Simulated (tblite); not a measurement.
Geometry relaxation of C6H14PSi (charge +1) (part 1 of 2)

- system: C6H14PSi, charge +1, SMILES C=C[C@@H]1[C@H]([SiH3])C[P@H+]1C
- method: GFN2-xTB geometry optimisation, gas phase (tblite 0.8.0)

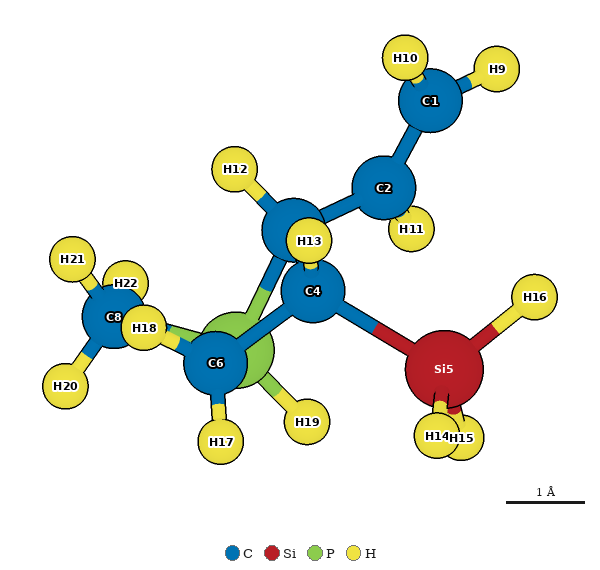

*The structure as given in the input (ball-and-stick view, seen at a tilt; atoms are numbered from 1 in the order of the input).*

Bond lengths as drawn: C–C 1.33 to 1.58 Å, C–H 1.09 to 1.10 Å, C–P 1.78 to 1.80 Å, C–Si 1.97 Å, H–P 1.42 Å and H–Si 1.48 to 1.49 Å.

**Input file**
```
{"job": {"kind": "relax", "xc": "GFN2-xTB", "basis": "xTB"}, "charge": 1, "multiplicity": 1}
C     -1.279400     1.718200     1.987600
C     -0.313900     0.895900     1.601000
C      0.009900     0.710300     0.180400
C     -0.921700    -0.207400    -0.699100
Si    -1.823600    -1.728700     0.175400
C      0.215900    -0.655400    -1.674600
P      1.318100    -0.446500    -0.266600
C      2.695100     0.532900    -0.816300
H     -1.512600     1.860900     3.041200
H     -1.885900     2.274600     1.272300
H      0.274900     0.352500     2.349000
H      0.153900     1.685600    -0.304400
H     -1.715400     0.348300    -1.194900
H     -2.432300    -2.590100    -0.876800
H     -0.850400    -2.532900     0.939700
H     -2.901000    -1.251300     1.087500
H      0.152000    -1.653700    -2.099900
H      0.384200     0.050700    -2.489300
H      1.440700    -1.567300     0.591300
H      3.398700    -0.091900    -1.373500
H      2.364700     1.353600    -1.466000
H      3.217500     0.961200     0.035100
```

The first line tells a small driver script what to run in tblite; the rest is the geometry in Å.

Command:
```bash
OMP_NUM_THREADS=1 python <driver script> task.json out
```

**What the program printed**
```
step      E/eV     max force
  0    -646.09162    1.455
  1    -646.20610    0.819
  2    -646.33982    0.739
  3    -646.40133    1.202
  4    -646.45707    0.428
  5    -646.48497    0.345
  6    -646.50535    0.326
  7    -646.53086    0.343
  8    -646.55508    0.330
  9    -646.57452    0.257
 10    -646.58851    0.265
 11    -646.59911    0.224
 12    -646.60659    0.216
 13    -646.61278    0.242
 14    -646.61979    0.221
 15    -646.62778    0.217
 16    -646.63503    0.188
 17    -646.64057    0.151
 18    -646.64513    0.143
 19    -646.64967    0.157
 20    -646.65372    0.151
 21    -646.65652    0.105
 22    -646.65873    0.105
 23    -646.66130    0.114
 24    -646.66445    0.136
 25    -646.66760    0.134
 26    -646.67017    0.094
 27    -646.67230    0.108
 28    -646.67455    0.124
 29    -646.67692    0.130
 30    -646.67880    0.090
 31    -646.68016    0.082
 32    -646.68143    0.078
 33    -646.68293    0.083
 34    -646.68445    0.088
 35    -646.68569    0.074
 36    -646.68674    0.077
 37    -646.68797    0.086
 38    -646.68952    0.094
 39    -646.69101    0.090
 40    -646.69204    0.069
 41    -646.69273    0.056
 42    -646.69344    0.060
 43    -646.69431    0.072
 44    -646.69509    0.058
 45    -646.69561    0.039
 46    -646.69599    0.038
 47    -646.69647    0.055
 48    -646.69720    0.076
 49    -646.69812    0.073
 50    -646.69895    0.054
 51    -646.69951    0.048
 52    -646.69994    0.050
 53    -646.70043    0.065
 54    -646.70112    0.055
 55    -646.70203    0.055
 56    -646.70272    0.051
 57    -646.70327    0.065
 58    -646.70394    0.064
 59    -646.70485    0.080
 60    -646.70596    0.086
 61    -646.70706    0.085
 62    -646.70810    0.085
 63    -646.70901    0.097
 64    -646.71022    0.104
 65    -646.71174    0.083
 66    -646.71374    0.091
 67    -646.71516    0.097
 68    -646.71741    0.108
 69    -646.71969    0.132
 70    -646.72191    0.111
 71    -646.72266    0.203
 72    -646.72438    0.095
 73    -646.72507    0.095
 74    -646.72582    0.064
 75    -646.72629    0.070
 76    -646.72701    0.073
 77    -646.72761    0.066
 78    -646.72794    0.040
 79    -646.72821    0.038
 80    -646.72843    0.037
 81    -646.72863    0.030
 82    -646.72879    0.038
 83    -646.72893    0.029
 84    -646.72909    0.032
 85    -646.72921    0.030
 86    -646.72939    0.030
 87    -646.72954    0.031
 88    -646.72971    0.036
 89    -646.72988    0.044
 90    -646.73004    0.038
 91    -646.73018    0.029
 92    -646.73031    0.030
 93    -646.73046    0.035
 94    -646.73063    0.034
 95    -646.73080    0.038
 96    -646.73096    0.025
 97    -646.73111    0.027
 98    -646.73125    0.042
 99    -646.73144    0.042
100    -646.73160    0.030
101    -646.73173    0.026
102    -646.73184    0.025
103    -646.73194    0.022
104    -646.73201    0.019
105    -646.73206    0.011
106    -646.73209    0.011
107    -646.73210    0.013
108    -646.73212    0.011
109    -646.73214    0.012
110    -646.73216    0.009
```

**Trajectory as extended XYZ (Å, eV, eV/Å), 10 of the 111 frames kept, from step=0 to step=110**
```
22
Properties=species:S:1:pos:R:3:forces:R:3 step=0 energy=-646.09162
C    -1.2794    1.7182    1.9876   -0.1330   0.0380   0.2710
C    -0.3139    0.8959    1.6010   -0.4640   0.3190   1.1320
C     0.0099    0.7103    0.1804   -0.5700  -0.8580  -0.0920
C    -0.9217   -0.2074   -0.6991   -0.6130  -0.2790  -0.1530
Si   -1.8236   -1.7287    0.1754   -0.5700   0.0680   0.0470
C     0.2159   -0.6554   -1.6746   -0.6900  -0.8030   0.3480
P     1.3181   -0.4465   -0.2666    0.1870   0.6480  -0.5660
C     2.6951    0.5329   -0.8163    1.4520  -0.0890  -0.0050
H    -1.5126    1.8609    3.0412    0.0380  -0.0250  -0.4410
H    -1.8859    2.2746    1.2723    0.2730  -0.1990   0.3030
H     0.2749    0.3525    2.3490   -0.2390   0.1400  -0.3430
H     0.1539    1.6856   -0.3044    0.0920  -0.2090  -0.0930
H    -1.7154    0.3483   -1.1949   -0.0110   0.1540  -0.1010
H    -2.4323   -2.5901   -0.8768    0.3640   0.4260   0.2200
H    -0.8504   -2.5329    0.9397    0.1110   0.1810  -0.1070
H    -2.9010   -1.2513    1.0875    0.5420   0.0100  -0.3760
H     0.1520   -1.6537   -2.0999   -0.2400  -0.0880  -0.0400
H     0.3842    0.0507   -2.4893    0.2100   0.0670   0.1840
H     1.4407   -1.5673    0.5913    0.1710   0.6430  -0.4840
H     3.3987   -0.0919   -1.3735    0.0940   0.0890  -0.0080
H     2.3647    1.3536   -1.4660   -0.1830  -0.3170   0.1860
H     3.2175    0.9612    0.0351    0.1790   0.0860   0.1170
22
Properties=species:S:1:pos:R:3:forces:R:3 step=12 energy=-646.60659
C    -1.3187    1.7154    2.0370    0.0060   0.0260  -0.0110
C    -0.3930    0.8596    1.6466    0.0270  -0.0220  -0.0880
C    -0.0936    0.6362    0.1955    0.0770   0.0000  -0.0230
C    -1.0108   -0.2538   -0.7085    0.1020   0.1250  -0.0190
Si   -1.8741   -1.7231    0.1836    0.1170   0.0610   0.0090
C     0.1228   -0.7262   -1.6555    0.0730  -0.0110   0.0280
P     1.3385   -0.3691   -0.3453   -0.0260   0.0920  -0.0420
C     2.8391    0.5294   -0.8169   -0.0260  -0.0350   0.0260
H    -1.5345    1.9060    3.0703    0.0060  -0.0690   0.1040
H    -1.9011    2.2741    1.3269   -0.0590   0.0530  -0.0700
H     0.2029    0.3126    2.3647   -0.0580  -0.0720  -0.0280
H     0.0263    1.6092   -0.3109   -0.0050  -0.0320   0.0960
H    -1.7519    0.3482   -1.2347   -0.0360  -0.0130   0.0300
H    -2.3736   -2.5297   -0.9193   -0.0940  -0.0760  -0.0100
H    -0.7891   -2.4223    0.8881    0.0020  -0.0100   0.0240
H    -2.8526   -1.1535    1.0903   -0.0600  -0.0050   0.0350
H     0.0361   -1.7289   -2.0683    0.0670  -0.0020   0.0620
H     0.3073   -0.0147   -2.4706   -0.0600  -0.1080  -0.0010
H     1.6112   -1.4466    0.4905   -0.0080   0.1630  -0.1420
H     3.5487   -0.0912   -1.3620   -0.0740  -0.1210  -0.0420
H     2.5024    1.3467   -1.4570    0.1000   0.0550  -0.0350
H     3.3474    0.9410    0.0546   -0.0700   0.0010   0.0980
22
Properties=species:S:1:pos:R:3:forces:R:3 step=24 energy=-646.66445
C    -1.3322    1.6988    2.0523    0.0080   0.0640  -0.0060
C    -0.4225    0.8371    1.6303   -0.0790   0.0230   0.1060
C    -0.1126    0.6716    0.1756    0.0360   0.0260   0.0820
C    -1.0154   -0.2373   -0.7210    0.0260  -0.0230  -0.0020
Si   -1.8598   -1.7053    0.2014   -0.0840   0.0390  -0.0490
C     0.1140   -0.7319   -1.6659    0.0650  -0.0100   0.0050
P     1.3336   -0.2825   -0.3977    0.0880   0.0410  -0.0040
C     2.8791    0.5482   -0.8299    0.0810   0.0110  -0.0060
H    -1.5615    1.8360    3.0968    0.0240  -0.0960  -0.0940
H    -1.8846    2.3179    1.3617    0.0360  -0.0080   0.0470
H     0.1184    0.2211    2.3374   -0.0080  -0.0430  -0.0910
H    -0.0225    1.6646   -0.2871   -0.0620   0.0290  -0.0420
H    -1.7658    0.3551   -1.2434   -0.0210  -0.0410  -0.0240
H    -2.4128   -2.5344   -0.8672    0.0280   0.0120   0.0370
H    -0.7692   -2.3997    0.8995    0.0120   0.0070   0.0130
H    -2.8556   -1.1458    1.1018    0.0330   0.0050   0.0200
H     0.0824   -1.7760   -1.9704   -0.0440  -0.0080  -0.0130
H     0.2405   -0.1066   -2.5536   -0.0180  -0.0020  -0.0140
H     1.6499   -1.3523    0.4149   -0.0620   0.0010   0.0380
H     3.5427   -0.1582   -1.3359   -0.0380   0.0660  -0.0010
H     2.6777    1.4009   -1.4853    0.0080  -0.1010   0.0660
H     3.3655    0.8981    0.0852   -0.0280   0.0070  -0.0680
22
Properties=species:S:1:pos:R:3:forces:R:3 step=37 energy=-646.68797
C    -1.3245    1.6817    2.0661    0.0370   0.0200   0.0220
C    -0.4485    0.8138    1.5952   -0.0210  -0.0300  -0.0340
C    -0.1269    0.7196    0.1396   -0.0630  -0.0310  -0.0290
C    -1.0070   -0.2392   -0.7362    0.0020  -0.0030  -0.0110
Si   -1.8609   -1.6826    0.2227    0.0590   0.0450  -0.0010
C     0.1311   -0.7463   -1.6659   -0.0130   0.0270   0.0150
P     1.3403   -0.2214   -0.4156   -0.0640  -0.0180   0.0540
C     2.9215    0.5539   -0.8368   -0.0700  -0.0370   0.0220
H    -1.5857    1.7077    3.1071   -0.0150   0.0170   0.0620
H    -1.8144    2.3985    1.4299   -0.0110   0.0400  -0.0130
H     0.0244    0.0947    2.2485    0.0180  -0.0430   0.0050
H    -0.1105    1.7220   -0.3091    0.0230  -0.0380  -0.0070
H    -1.7655    0.3227   -1.2830    0.0290  -0.0320  -0.0020
H    -2.4231   -2.5310   -0.8224   -0.0010   0.0060   0.0120
H    -0.7642   -2.3707    0.9226   -0.0180   0.0000  -0.0100
H    -2.8273   -1.1039    1.1426    0.0080   0.0050  -0.0170
H     0.1143   -1.8046   -1.9227    0.0110   0.0340  -0.0170
H     0.2231   -0.1546   -2.5795    0.0280  -0.0180  -0.0250
H     1.5763   -1.2680    0.4526    0.0450   0.0270   0.0190
H     3.5625   -0.1725   -1.3370    0.0110  -0.0100  -0.0320
H     2.7438    1.4040   -1.4954    0.0060   0.0170  -0.0260
H     3.4109    0.8957    0.0761   -0.0010   0.0230   0.0140
22
Properties=species:S:1:pos:R:3:forces:R:3 step=49 energy=-646.69812
C    -1.3022    1.6893    2.0942    0.0240   0.0240   0.0040
C    -0.4855    0.7895    1.5781   -0.0130   0.0000  -0.0070
C    -0.1572    0.7244    0.1231   -0.0410  -0.0330  -0.0510
C    -1.0066   -0.2483   -0.7663   -0.0010  -0.0380  -0.0250
Si   -1.8516   -1.6747    0.2229   -0.0020   0.0480  -0.0510
C     0.1555   -0.7560   -1.6669   -0.0440   0.0010   0.0140
P     1.3278   -0.2096   -0.3942    0.0190  -0.0210  -0.0230
C     2.9023    0.5578   -0.8391    0.0140   0.0160  -0.0050
H    -1.5609    1.6854    3.1371    0.0110  -0.0010   0.0340
H    -1.7502    2.4645    1.4963    0.0050   0.0320  -0.0240
H    -0.0545    0.0121    2.1945   -0.0110  -0.0130   0.0350
H    -0.1403    1.7268   -0.3208    0.0000   0.0130   0.0130
H    -1.7630    0.2897   -1.3396    0.0360   0.0030   0.0380
H    -2.4321   -2.5377   -0.7964   -0.0180  -0.0210  -0.0210
H    -0.7613   -2.3615    0.9270    0.0350  -0.0230   0.0080
H    -2.7989   -1.0636    1.1406   -0.0210  -0.0040  -0.0030
H     0.1410   -1.8127   -1.9320    0.0290   0.0310   0.0330
H     0.2796   -0.1657   -2.5805   -0.0140  -0.0160   0.0370
H     1.5861   -1.2191    0.5089   -0.0020  -0.0290   0.0090
H     3.5329   -0.1816   -1.3375   -0.0060   0.0270  -0.0030
H     2.7217    1.3982   -1.5116    0.0140  -0.0120   0.0040
H     3.4069    0.9123    0.0615   -0.0120   0.0170  -0.0140
```

The GFN2-xTB geometry optimisation behind this (22 atoms in its input) took 0.85 s of wall time on one thread of Arm Neoverse V2, with a peak memory of 0.18 GiB. The host was shared with other jobs.
